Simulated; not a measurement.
**Cl₂H₂O₂Si: density, localisation and related maps**

The calculation's input:

```
crystal:
  periodic: [false, false, false]
  atoms:
    - {symbol: Si, position_ang: [0.096140, 0.169720, 0.207714]}
    - {symbol: O, position_ang: [-0.759955, 0.190694, -1.169655]}
    - {symbol: O, position_ang: [1.376334, -0.796214, 0.016908]}
    - {symbol: H, position_ang: [1.221984, -1.679306, -0.324589]}
    - {symbol: Cl, position_ang: [0.817043, 1.999277, 0.693986]}
    - {symbol: Cl, position_ang: [-1.113045, -0.458248, 1.730779]}
    - {symbol: H, position_ang: [-1.638502, 0.574178, -1.155245]}
basis:
  gaussian: {orbitals: def2-TZVPP}
hamiltonian: {xc: pbe0, dispersion: d4}
output: {orbitals: {seedname: orbitals}}
```

Command:

```sh
dft run in.yaml --threads 4 --pin off --events-out ev --progress --plain --max-ram 9574MiB
```

The reactant side of a reaction path; geometry: PBE0-D4/def2-TZVP.

The calculation used an electronic-structure code, RKS PBE0-D4/def2-TZVPP.

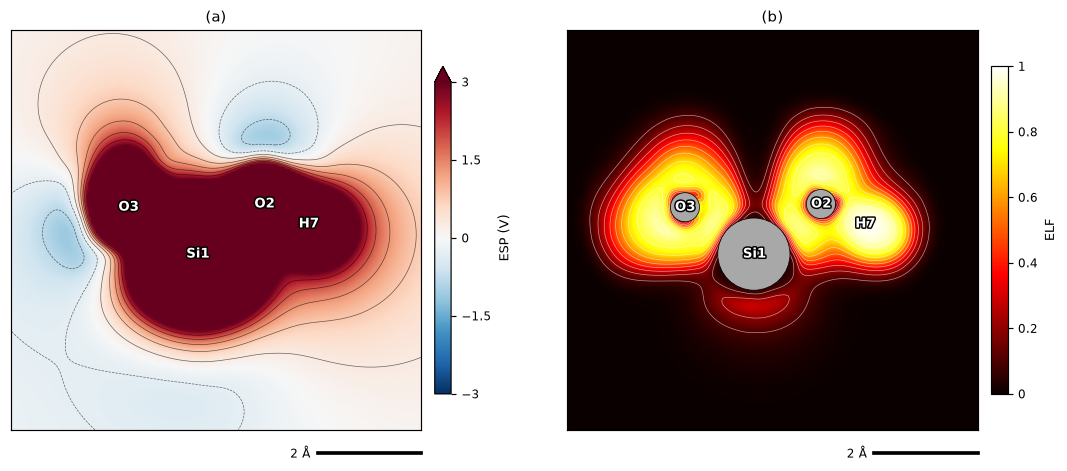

Figure 1. (a) electrostatic potential; (b) electron localisation function on the plane of atoms O2, Si1 and O3. Grey discs cover the atomic cores in the ELF map.

Read the bonding off the picture.

Answer. The section cuts through Si, O and H sites. Si–O (1.62 Å): the ELF peaks at about 0.90 between the atoms (a polar covalent bond). O–H (0.96 Å): the ELF climbs to about 1 towards the hydrogen, as it does in any bond to H (an ordinary covalent bond to hydrogen). The ELF also peaks beside O3 and O2, away from the bonds: lone-pair regions. In this plane, outside the dense part of the molecule, the potential is most negative (−1.1 V) near O3.

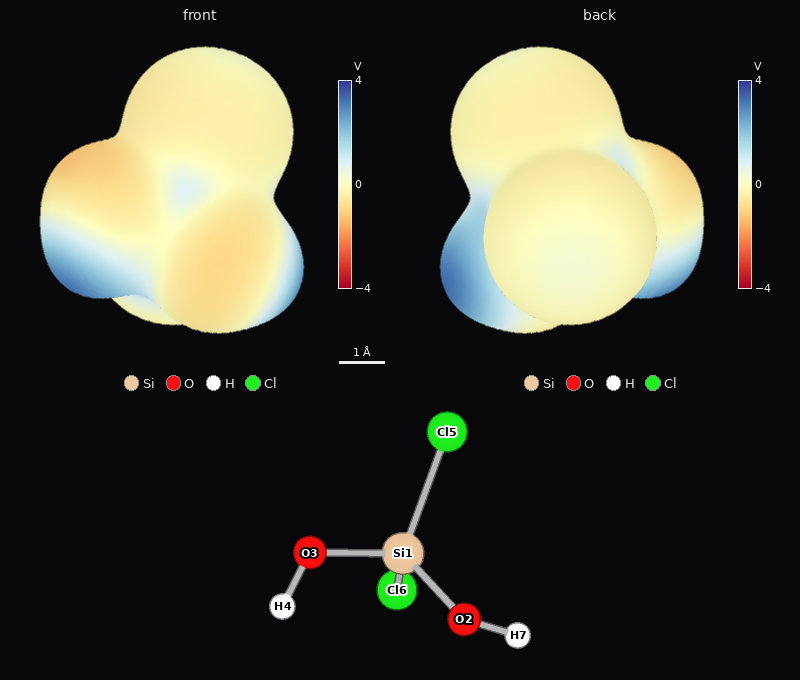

Figure 2. The molecular electrostatic potential painted on the density surface at 0.002 e/bohr³, seen from the front and from behind; the colour scale runs from red (negative) to blue (positive). The bare structure is drawn below in the same view.

Which sites attract a positive test charge, and which a negative one?

Answer. A positive charge is drawn to the negative regions and a negative charge to the positive ones. The most negative region (about −1.1 V) lies over O3, the most positive (about +3.1 V) over H4 and H7. Cl5 shows a σ-hole: about +0.2 V at the tip opposite its bond, against about −0.3 V on its flanks. Cl6 shows a σ-hole: about +0.3 V at the tip opposite its bond, against about −0.2 V on its flanks. O3 is a likely acceptor of a hydrogen bond.

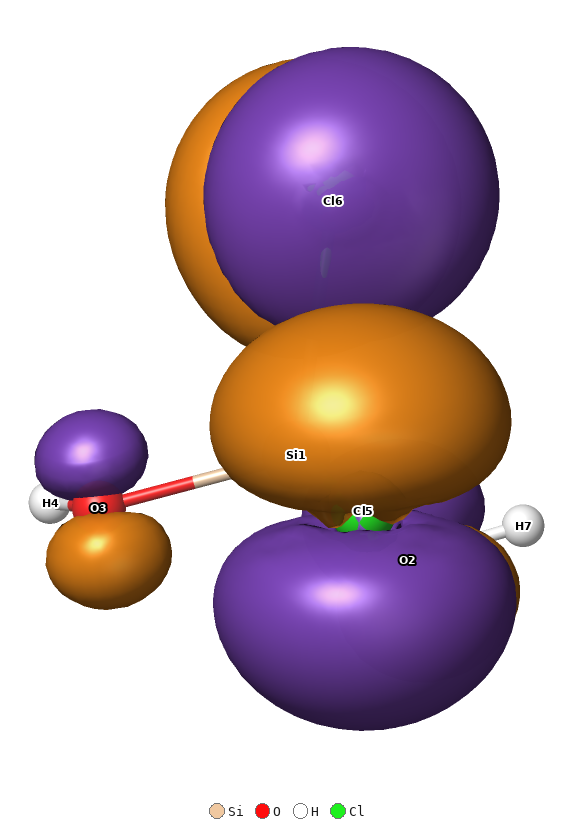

Figure 3. The HOMO at ±0.08 Å⁻³ᐟ² (orange and purple are the two phases), seen from one side.

Where does this orbital lie, and at what energy?

Answer. By Hirshfeld shares it lies mainly on Cl5 (about 45 %), Cl6 (about 40 %) and O2 (about 5 %); largely a combination of lone pairs on Cl5, Cl6 and O2. Its energy is −9.15 eV.

Time and hardware: a run of the PBE0-D4/def2-TZVPP calculation behind this (7 atoms in its input) took 4.2 s of wall time on 4 threads of Arm Neoverse V1. The host was shared, so the time is rough. The program was a development build.
